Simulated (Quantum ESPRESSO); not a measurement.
# Dipole at the next field: Hf2NF2 MXene, 1 layer

**Set-up.** Quantum ESPRESSO 7.5, PBE, GBRV ultrasoft; sawtooth field along the normal with dipole correction, ions clamped, threshold 1e-9 Ry; cell area 9.236 Å².

| field (V/Å) | dipole (e Å a cell) |
| --- | --- |
| 0 | 0.00000 |
| 0.1 | 0.02738 |
| 0.2 | 0.05507 |

One more run was made and is withheld. What is the dipole at 0.4 V/Å, and what electrostatic thickness 4πα/A follows from the rows?

By hand: The slope is (0.05507 − (0.00000))/0.2 = 0.2753 e Å²/V, so 4πα/A = 180.95 × 0.2753/9.236 = 5.39 Å. Linear response gives p = 0.00000 + 0.2753 × (0.4) = 0.11014 e Å; a parabola through the three rows gives 0.11138.

**The withheld run.** p = 0.11623 e Å. The line misses by 5.2 % of the induced dipole and the parabola by 4.2 %. The response is clearly nonlinear; carriers moving between the faces, or electrons leaking into the vacuum, can do that.

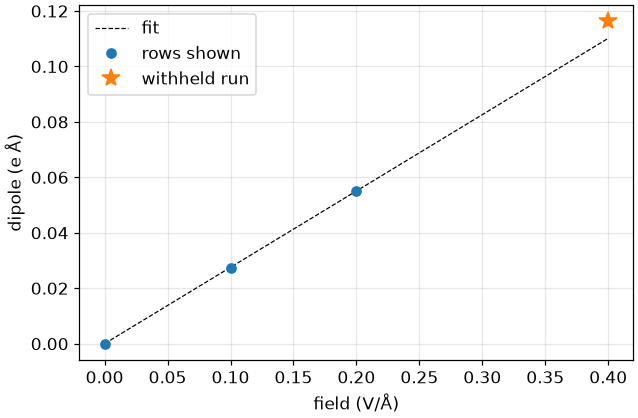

The rows shown, the fit and the withheld run.

**Limits.** Electrons alone respond; local and semilocal functionals tend to overscreen.

Measured cost of this study's runs, whether or not they are used above (Quantum ESPRESSO's pw.x, SCF, PBE, Hf2NF2, 5 atoms, k-mesh 12×12×1, cutoff 40 Ry): 4 runs, 61 to 96 s each, on 4 MPI ranks of Arm Neoverse V2, shared host.
